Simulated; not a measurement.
Al4CN4O: geometry relaxation (part 1 of 3)

Al4CN4O (slab, 10 atoms in the cell), computed with DFT PBE+D3(BJ), scalar-relativistic, plane waves, PAW, PAW set soft_1, no spin polarisation.

The input holds or restrains some coordinates. Forces given for the steps count only the free coordinates. Figures and captions count atoms from 1; the log counts them from 0 in places.

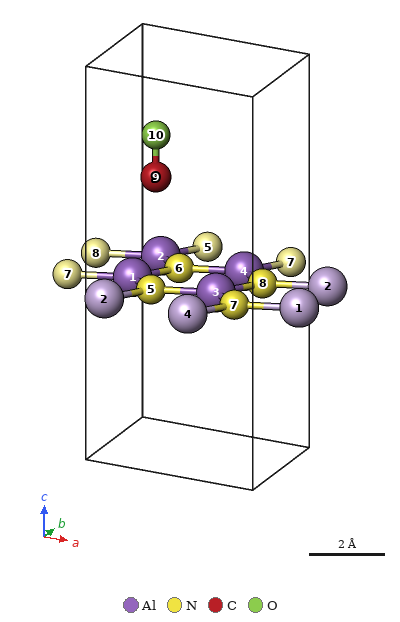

**Figure 1.** The input geometry (ball-and-stick view of the cell of the calculation, with the vacuum cut short, seen slightly off an axis; neighbours outside the cell are drawn fainter; atoms are numbered from 1 in the order of the input). An atom can appear more than once, as a periodic image. Near neighbours in the periodic cell (some may lie outside the picture): Al has 3 N at 1.80 Å; N has 3 Al at 1.80 Å; C has 1 O at 1.15 Å; O has 1 C at 1.15 Å.

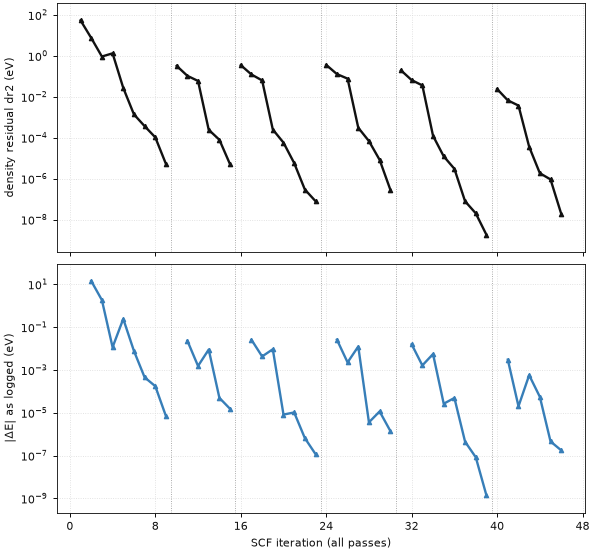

**Figure 2.** Convergence of the self-consistent field: density residual dr2 and size of the energy change against the SCF iteration. The dotted lines part the SCF passes of the relaxation: geometry steps, rejected trials and re-solves on a re-selected basis. The 6 passes take 6 to 9 iterations each, 46 in all.

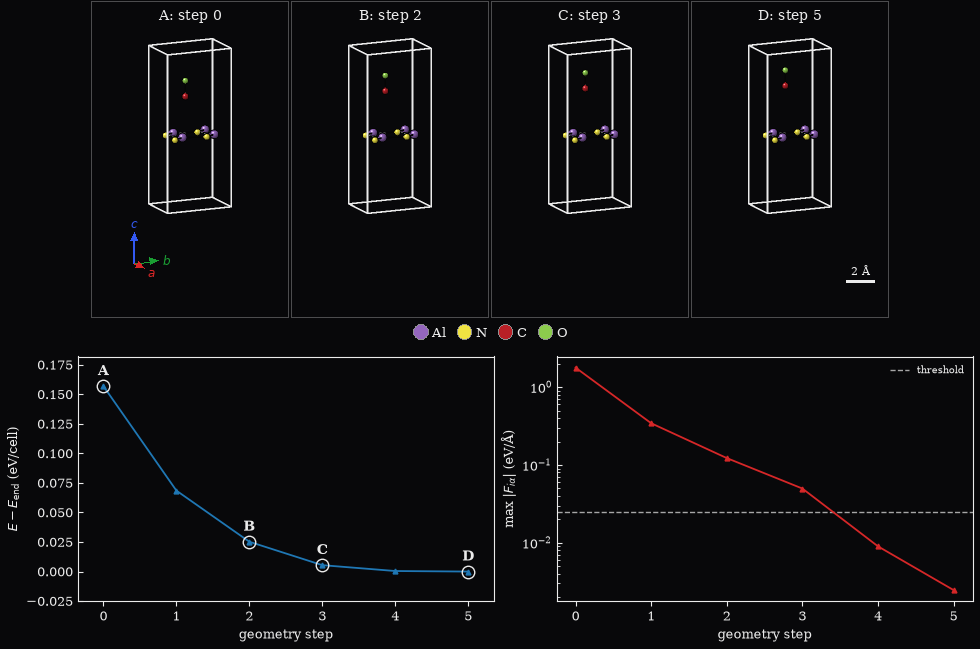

**Figure 3.** Frames of the restrained relaxation (ball-and-stick view of the cell of the calculation, with the vacuum cut short, seen slightly off an axis) above the curves, on which the letters mark them (the first geometry is step 0 here and step 1 in the log).

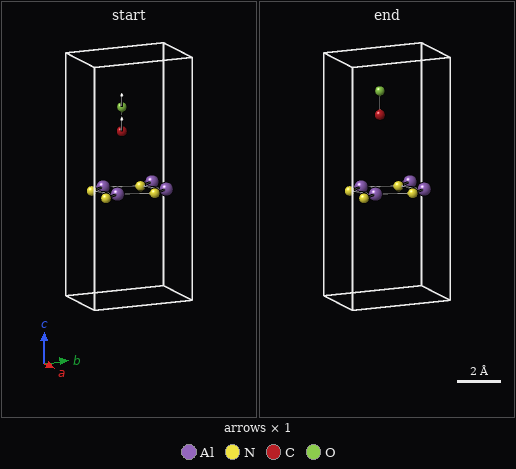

**Figure 4.** Before (left) and after (right) the restrained relaxation, at one scale (ball-and-stick view of the cell of the calculation, with the vacuum cut short, seen slightly off an axis). The white arrows give the displacements, at true length. The energy falls by 0.157 eV per cell of the calculation in 5 geometry steps. The largest force component goes from 1.8 to 0.0025 eV/Å. The largest move is that of C9, 0.78 Å. Largest moves by element: C 0.78 Å, O 0.76 Å. N and Al stay in place. The cell stays as it was. Among the contacts that change: C9–O10 1.150 → 1.136 Å. (Atoms are counted from 1 in the order of the input.)

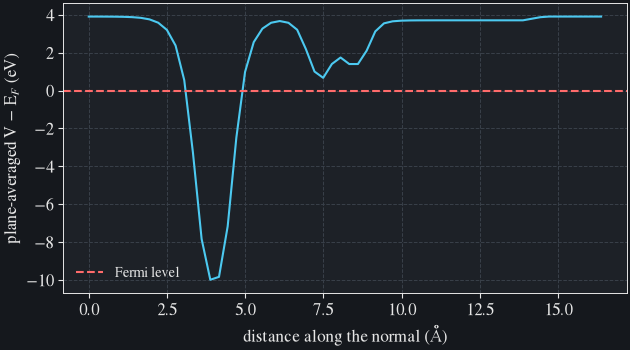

**Figure 5.** Plane average of the electrostatic potential energy of an electron across the cell, from the Fermi level. The vacuum level lies 3.71 eV above the Fermi level on the upper side and 3.91 eV on the lower.

The input and output of the run follow.

The input
```yaml
crystal:
  lattice:
    - [6.242170092, 0.0, 0.0]
    - [-3.121085046, 5.4058778744, 0.0]
    - [0.0, 0.0, 16.65]
  atoms:
    - { symbol: Al, position: [0.1666666667, 0.3333333333, 0.2402402402] }
    - { symbol: Al, position: [0.1666666667, 0.8333333333, 0.2402402402] }
    - { symbol: Al, position: [0.6666666667, 0.3333333333, 0.2402402402] }
    - { symbol: Al, position: [0.6666666667, 0.8333333333, 0.2402402402] }
    - { symbol: "N", position: [0.3333333333, 0.1666666667, 0.2402402402] }
    - { symbol: "N", position: [0.3333333333, 0.6666666667, 0.2402402402] }
    - { symbol: "N", position: [0.8333333333, 0.1666666667, 0.2402402402] }
    - { symbol: "N", position: [0.8333333333, 0.6666666667, 0.2402402402] }
    - { symbol: C, position: [0.25, 0.5, 0.3975975976] }
    - { symbol: O, position: [0.25, 0.5, 0.4666666667] }
basis:
  ecutwfc: 420
kpoints:
  mp_grid: { grid: [6, 6, 1] }
hamiltonian:
  xc: pbe
  pseudopotentials: { kind: paw, paw: { folder: soft_1 } }
  dispersion: d3bj
scf:
  occupations: { method: gaussian, width: 0.05 }
output:
  forces: true
  eigenvalues: true
relax:
  adjacent_minimum: "off"
  f_tol: 0.025
  max_steps: 16
  constraints: [{ sites: [0, 1, 2, 3, 4, 5, 6, 7] }, { sites: [8, 9], fix: xy }]
efield:
  axis: 3
  dipole_correction: true
  ramp_width: 0.04
```

Run as:
```bash
dft run input.yaml --threads 1 --pin off --max-ram 3072MiB --backend cpu --events-out ev --progress --plain --runs-dir out
```

Output
```
Engine: dft, aarch64-unknown-linux-gnu
Pseudopotentials: kind: paw
Pseudopotential: Al, paw, valence charge 3, recommended cutoff 420 eV (normal), [file]
Pseudopotential: N, paw, valence charge 5, recommended cutoff 420 eV (normal), [file]
Pseudopotential: C, paw, valence charge 4, recommended cutoff 420 eV (normal), [file]
Pseudopotential: O, paw, valence charge 6, recommended cutoff 420 eV (normal), [file]
Functional definition: PBE
  parameter kappa = 0.804
  parameter beta = 0.06672455060314922
  exchange = pbe_x(kappa = kappa, mu = beta*pi^2/3)
  correlation = pbe_c(beta = beta)
Crystal: 10 atoms, lattice volume = 561.844 Å³
Basis set: ecut = 420 eV, 10987 PW (Γ), exchange–correlation on 90×90×240 points (8 copies of the dense FFT grid, shifted against one another)
Bands: 31, of which v1, the nominal top of the filled ones, is band 21 counted from 1 (20 counted from 0)
Symmetry: 2 space group operations
Space group: Cm (ITA 8), of the structure as read, at distance tolerance 8.3e-5 Å
k-points: 13 of 36 (time reversal used)
Non-local potential: Al, projectors of the file, l = 0: 2, l = 1: 2, l = 2: 1
Non-local potential: N, projectors of the file, l = 0: 2, l = 1: 2, l = 2: 1
Non-local potential: C, projectors of the file, l = 0: 2, l = 1: 2, l = 2: 1
Non-local potential: O, projectors of the file, l = 0: 2, l = 1: 2, l = 2: 1
PAW form: soft (Blöchl's): semilocal exchange-correlation on the pseudo side does not see the compensation charge
PAW one-centre angular grid: Al, 110 points (default); XC on 64 Gauss nodes
PAW one-centre angular grid: N, 110 points (default); XC on 64 Gauss nodes
PAW one-centre angular grid: C, 110 points (default); XC on 64 Gauss nodes
PAW one-centre angular grid: O, 110 points (default); XC on 64 Gauss nodes
Initial density: superposition of atomic densities (neutral atoms: chi_scale 0, normalization atom)
Initial wavefunctions: pseudopotential atomic-orbital guess
Functional: x = pbe(κ = 0.804, μ = 0.2195149727645171), c = pbe(β = 0.06672455060314922)
SCF iter   1: F=—  HF=-4526.746222 eV  |F-HF|=—  |Δ(HF+E_count)|=         —  Δρ=8.50e-2  dr2=5.43e1  ethr=3.10e-3  p=-0.000 e·Å  D=-2.45e-6 V/Å  ΔV_dip=0.00 eV  dr2_dipole=1.23e-3  V_vac-E_F(+/−)=8.21/8.21 eV  ⟨swp⟩=7.7  Hψ=2281  notcnv=0  defer=4
efield: sawtooth ramp at fractional position 0.8335 (placed from the atoms, in the widest stretch of the axis that holds none; the zero of the levels goes with the place), width 0.0400; the density the first Hamiltonian is built on has a dipole p = -0.000 e·Å; the dipole correction subtracts the counter field D = -2.45e-6 V/Å, which shifts the + side's vacuum level by +0.00 eV against the − side's; the planar-averaged density in the ramp window peaks in size at 9.3e-6 e/Å³
preconditioner: auto → Resta (q_TF=auto, 1.771 Å⁻¹)  ε∞=1.6  [insulator: Δε(μ)=5.260 eV  Ē_g=13.021 eV  σ=0.050 eV  W_gap=1.00  n_scr=50 (ndim 8)  ℏωp=9.9 eV  f_vac=0.618  D(μ)=0.00/eV (n_scr^D=0)  ε∞_Penn≈1.6  vacuum switching on, ρ_ref=1.2e-2 e/Å³]
SCF iter   2: F=—  HF=-4512.356705 eV  |F-HF|=—  |Δ(HF+E_count)|=    1.44e1  Δρ=4.59e-2  dr2=7.51e0  ethr=3.10e-3  p=0.003 e·Å  D=8.64e-4 V/Å  ΔV_dip=-0.01 eV  dr2_dipole=2.71e-3  V_vac-E_F(+/−)=4.27/4.28 eV  ⟨swp⟩=5.0  Hψ=1376  notcnv=0  defer=29
SCF iter   3: F=—  HF=-4510.503042 eV  |F-HF|=—  |Δ(HF+E_count)|=    1.85e0  Δρ=1.41e-2  dr2=9.29e-1  ethr=3.10e-3  p=0.045 e·Å  D=1.45e-2 V/Å  ΔV_dip=-0.24 eV  dr2_dipole=6.59e-5  V_vac-E_F(+/−)=4.46/4.70 eV  ⟨swp⟩=2.8  Hψ=914  notcnv=0  defer=27
SCF iter   4: F=—  HF=-4510.514604 eV  |F-HF|=—  |Δ(HF+E_count)|=   1.16e-2  Δρ=1.53e-2  dr2=1.33e0  ethr=2.21e-3  p=-0.012 e·Å  D=-3.76e-3 V/Å  ΔV_dip=0.06 eV  dr2_dipole=9.42e-3  V_vac-E_F(+/−)=4.18/4.12 eV  ⟨swp⟩=2.8  Hψ=919  notcnv=0  defer=31
SCF iter   5: F=—  HF=-4510.271447 eV  |F-HF|=—  |Δ(HF+E_count)|=   2.43e-1  Δρ=1.74e-3  dr2=2.71e-2  ethr=2.21e-3  p=0.049 e·Å  D=1.56e-2 V/Å  ΔV_dip=-0.26 eV  dr2_dipole=2.70e-3  V_vac-E_F(+/−)=3.74/4.00 eV  ⟨swp⟩=3.2  Hψ=788  notcnv=0  defer=31
SCF iter   6: F=—  HF=-4510.263685 eV  |F-HF|=—  |Δ(HF+E_count)|=   7.76e-3  Δρ=5.95e-4  dr2=1.38e-3  ethr=6.45e-5  p=0.015 e·Å  D=4.98e-3 V/Å  ΔV_dip=-0.08 eV  dr2_dipole=1.31e-5  V_vac-E_F(+/−)=3.88/3.97 eV  ⟨swp⟩=3.6  Hψ=750  notcnv=0  defer=35
SCF iter   7: F=—  HF=-4510.264139 eV  |F-HF|=—  |Δ(HF+E_count)|=   4.54e-4  Δρ=2.56e-4  dr2=3.67e-4  ethr=3.29e-6  p=0.010 e·Å  D=3.20e-3 V/Å  ΔV_dip=-0.05 eV  dr2_dipole=1.76e-8  V_vac-E_F(+/−)=3.92/3.97 eV  ⟨swp⟩=2.0  Hψ=569  notcnv=0  defer=35
SCF iter   8: F=—  HF=-4510.264314 eV  |F-HF|=—  |Δ(HF+E_count)|=   1.75e-4  Δρ=1.19e-4  dr2=1.04e-4  ethr=8.73e-7  p=0.008 e·Å  D=2.73e-3 V/Å  ΔV_dip=-0.05 eV  dr2_dipole=2.01e-9  V_vac-E_F(+/−)=3.92/3.97 eV  ⟨swp⟩=2.0  Hψ=618  notcnv=0  defer=35
SCF iter   9: F=-4510.264309 eV  HF=-4510.264307 eV  |F-HF|=1.38e-6  |Δ(HF+E_count)|=   6.91e-6  Δρ=2.92e-5  dr2=5.16e-6  ethr=3.72e-8  p=0.008 e·Å  D=2.54e-3 V/Å  ΔV_dip=-0.04 eV  dr2_dipole=2.45e-7  V_vac-E_F(+/−)=3.92/3.96 eV  ⟨swp⟩=17.3  Hψ=3041  notcnv=0
SCF 1 converged in 9 iterations: F = -4510.264309 eV  dr2 = 5.16e-6
  greatest PAW one-centre occupation: 0.892 electrons in one spin orbital (limit 2), on the O atom at site 9 (counted from 0), in its partial waves of l = 0
relax step   1: F+E_penalty+E_count = -4510.26430868 eV  Δ(F+E_penalty+E_count) = +0.000e0 eV  max|allowed force component| = 1.780e0 eV/Å  Δτ_max = 0.0000 Å  (9 SCF iters, dr2 threshold 1.56e-5 eV, accepted)
Initial density: handed on by an earlier stage of this run
Initial wavefunctions: those handed on with the density
iter 1 solved again at ethr=7.68e-4 eV; its pass at ethr=3.10e-3 eV (dr2=3.22e-1 eV) is discarded
SCF iter   1: F=—  HF=-4510.386648 eV  |F-HF|=—  |Δ(HF+E_count)|=         —  Δρ=1.46e-2  dr2=3.25e-1  ethr=7.68e-4  p=0.008 e·Å  D=2.54e-3 V/Å  ΔV_dip=-0.04 eV  dr2_dipole=7.73e-5  V_vac-E_F(+/−)=3.88/3.92 eV  ⟨swp⟩=1.4  Hψ=1883  notcnv=0  defer=22
efield: sawtooth ramp at fractional position 0.8335 (handed on by an earlier solve), width 0.0400; the density the first Hamiltonian is built on has a dipole p = 0.008 e·Å; the dipole correction subtracts the counter field D = 2.54e-3 V/Å, which shifts the + side's vacuum level by -0.04 eV against the − side's; the planar-averaged density in the ramp window peaks in size at 2.5e-6 e/Å³
preconditioner: auto → Resta (q_TF=auto, 1.771 Å⁻¹)  ε∞=2.0  [insulator: Δε(μ)=2.867 eV  Ē_g=10.162 eV  σ=0.050 eV  W_gap=1.00  n_scr=50 (ndim 8)  ℏωp=9.9 eV  f_vac=0.663  D(μ)=0.00/eV (n_scr^D=0)  ε∞_Penn≈2.0  vacuum switching on, ρ_ref=7.5e-3 e/Å³]
SCF iter   2: F=—  HF=-4510.363247 eV  |F-HF|=—  |Δ(HF+E_count)|=   2.34e-2  Δρ=7.59e-3  dr2=1.06e-1  ethr=7.68e-4  p=-0.002 e·Å  D=-6.69e-4 V/Å  ΔV_dip=0.01 eV  dr2_dipole=1.37e-3  V_vac-E_F(+/−)=3.92/3.91 eV  ⟨swp⟩=2.0  Hψ=666  notcnv=0  defer=22
SCF iter   3: F=—  HF=-4510.361704 eV  |F-HF|=—  |Δ(HF+E_count)|=   1.54e-3  Δρ=4.22e-3  dr2=5.94e-2  ethr=2.53e-4  p=0.037 e·Å  D=1.20e-2 V/Å  ΔV_dip=-0.20 eV  dr2_dipole=7.62e-4  V_vac-E_F(+/−)=3.75/3.96 eV  ⟨swp⟩=2.0  Hψ=860  notcnv=0  defer=38
SCF iter   4: F=—  HF=-4510.352682 eV  |F-HF|=—  |Δ(HF+E_count)|=   9.02e-3  Δρ=3.00e-4  dr2=2.44e-4  ethr=1.41e-4  p=0.027 e·Å  D=8.79e-3 V/Å  ΔV_dip=-0.15 eV  dr2_dipole=2.77e-8  V_vac-E_F(+/−)=3.79/3.93 eV  ⟨swp⟩=2.0  Hψ=667  notcnv=0  defer=38
SCF iter   5: F=—  HF=-4510.352732 eV  |F-HF|=—  |Δ(HF+E_count)|=   4.99e-5  Δρ=1.15e-4  dr2=7.91e-5  ethr=2.38e-7  p=0.028 e·Å  D=8.97e-3 V/Å  ΔV_dip=-0.15 eV  dr2_dipole=1.50e-6  V_vac-E_F(+/−)=3.79/3.94 eV  ⟨swp⟩=11.6  Hψ=2451  notcnv=0
SCF iter   6: F=-4510.352714 eV  HF=-4510.352717 eV  |F-HF|=2.83e-6  |Δ(HF+E_count)|=   1.53e-5  Δρ=3.12e-5  dr2=4.99e-6  ethr=1.88e-7  p=0.027 e·Å  D=8.71e-3 V/Å  ΔV_dip=-0.15 eV  dr2_dipole=1.41e-8  V_vac-E_F(+/−)=3.79/3.94 eV  ⟨swp⟩=8.2  Hψ=1845  notcnv=0
SCF 2 converged in 6 iterations: F = -4510.352714 eV  dr2 = 4.99e-6
  greatest PAW one-centre occupation: 0.893 electrons in one spin orbital (limit 2), on the O atom at site 9 (counted from 0), in its partial waves of l = 0
relax step   2: F+E_penalty+E_count = -4510.35271389 eV  Δ(F+E_penalty+E_count) = -8.841e-2 eV  max|allowed force component| = 3.434e-1 eV/Å  Δτ_max = 0.1965 Å  (6 SCF iters, dr2 threshold 1.00e-4 eV, accepted)
iter 1 solved again at ethr=8.42e-4 eV; its pass at ethr=3.10e-3 eV (dr2=3.53e-1 eV) is discarded
SCF iter   1: F=—  HF=-4510.435525 eV  |F-HF|=—  |Δ(HF+E_count)|=         —  Δρ=1.49e-2  dr2=3.53e-1  ethr=8.42e-4  p=0.027 e·Å  D=8.71e-3 V/Å  ΔV_dip=-0.15 eV  dr2_dipole=5.14e-4  V_vac-E_F(+/−)=3.77/3.91 eV  ⟨swp⟩=1.3  Hψ=1856  notcnv=0  defer=21
efield: sawtooth ramp at fractional position 0.8335 (handed on by an earlier solve), width 0.0400; the density the first Hamiltonian is built on has a dipole p = 0.027 e·Å; the dipole correction subtracts the counter field D = 8.71e-3 V/Å, which shifts the + side's vacuum level by -0.15 eV against the − side's; the planar-averaged density in the ramp window peaks in size at 2.6e-6 e/Å³
preconditioner: auto → Resta (q_TF=auto, 1.771 Å⁻¹)  ε∞=2.0  [insulator: Δε(μ)=2.863 eV  Ē_g=10.136 eV  σ=0.050 eV  W_gap=1.00  n_scr=50 (ndim 8)  ℏωp=9.9 eV  f_vac=0.659  D(μ)=0.00/eV (n_scr^D=0)  ε∞_Penn≈2.0  vacuum switching on, ρ_ref=7.5e-3 e/Å³]
SCF iter   2: F=—  HF=-4510.409631 eV  |F-HF|=—  |Δ(HF+E_count)|=   2.59e-2  Δρ=7.91e-3  dr2=1.23e-1  ethr=8.42e-4  p=0.005 e·Å  D=1.45e-3 V/Å  ΔV_dip=-0.02 eV  dr2_dipole=1.53e-3  V_vac-E_F(+/−)=3.87/3.89 eV  ⟨swp⟩=2.0  Hψ=689  notcnv=0  defer=21
SCF iter   3: F=—  HF=-4510.405332 eV  |F-HF|=—  |Δ(HF+E_count)|=   4.30e-3  Δρ=4.46e-3  dr2=6.30e-2  ethr=2.93e-4  p=0.045 e·Å  D=1.44e-2 V/Å  ΔV_dip=-0.24 eV  dr2_dipole=7.73e-4  V_vac-E_F(+/−)=3.71/3.95 eV  ⟨swp⟩=2.0  Hψ=855  notcnv=0  defer=42
SCF iter   4: F=—  HF=-4510.396010 eV  |F-HF|=—  |Δ(HF+E_count)|=   9.32e-3  Δρ=3.06e-4  dr2=2.52e-4  ethr=1.50e-4  p=0.034 e·Å  D=1.09e-2 V/Å  ΔV_dip=-0.18 eV  dr2_dipole=3.52e-7  V_vac-E_F(+/−)=3.74/3.93 eV  ⟨swp⟩=2.0  Hψ=662  notcnv=0  defer=42
SCF iter   5: F=—  HF=-4510.396002 eV  |F-HF|=—  |Δ(HF+E_count)|=   8.29e-6  Δρ=9.39e-5  dr2=5.74e-5  ethr=5.99e-7  p=0.034 e·Å  D=1.10e-2 V/Å  ΔV_dip=-0.18 eV  dr2_dipole=4.67e-7  V_vac-E_F(+/−)=3.74/3.93 eV  ⟨swp⟩=2.2  Hψ=610  notcnv=0  defer=43
iter 6 did not close the SCF: its close was put off until two iterations running show no level that it waits for move by more than its bar (scf_convergence_deferred on its scf_iter line)
SCF iter   6: F=-4510.395987 eV  HF=-4510.395991 eV  |F-HF|=3.98e-6  |Δ(HF+E_count)|=   1.04e-5  Δρ=3.14e-5  dr2=5.78e-6  ethr=1.75e-8  p=0.033 e·Å  D=1.08e-2 V/Å  ΔV_dip=-0.18 eV  dr2_dipole=3.75e-8  V_vac-E_F(+/−)=3.75/3.92 eV  ⟨swp⟩=11.9  Hψ=2368  notcnv=0
iter 7 did not close the SCF: its close was put off until two iterations running show no level that it waits for move by more than its bar (scf_convergence_deferred on its scf_iter line)
SCF iter   7: F=-4510.395991 eV  HF=-4510.395991 eV  |F-HF|=1.63e-8  |Δ(HF+E_count)|=   6.58e-7  Δρ=8.39e-6  dr2=2.94e-7  ethr=1.38e-8  p=0.034 e·Å  D=1.08e-2 V/Å  ΔV_dip=-0.18 eV  dr2_dipole=1.33e-9  V_vac-E_F(+/−)=3.74/3.92 eV  ⟨swp⟩=4.8  Hψ=1622  notcnv=0
SCF iter   8: F=-4510.395991 eV  HF=-4510.395991 eV  |F-HF|=2.18e-8  |Δ(HF+E_count)|=   1.18e-7  Δρ=4.21e-6  dr2=7.92e-8  ethr=7.00e-10  p=0.034 e·Å  D=1.08e-2 V/Å  ΔV_dip=-0.18 eV  dr2_dipole=7.10e-10  V_vac-E_F(+/−)=3.74/3.92 eV  ⟨swp⟩=3.3  Hψ=1373  notcnv=0
SCF 3 converged in 8 iterations: F = -4510.395991 eV  dr2 = 7.92e-8
relax step   3: F+E_penalty+E_count = -4510.39599081 eV  Δ(F+E_penalty+E_count) = -4.328e-2 eV  max|allowed force component| = 1.225e-1 eV/Å  Δτ_max = 0.1948 Å  (8 SCF iters, dr2 threshold 7.37e-6 eV, accepted)
iter 1 solved again at ethr=8.65e-4 eV; its pass at ethr=3.10e-3 eV (dr2=3.63e-1 eV) is discarded
```

A run of the PBE+D3(BJ) relaxation behind this (10 atoms in its input) took 2.7 min of wall time on one thread of Arm Neoverse V2, with a peak memory of 0.66 GiB. The host was shared, and the program was a development build.
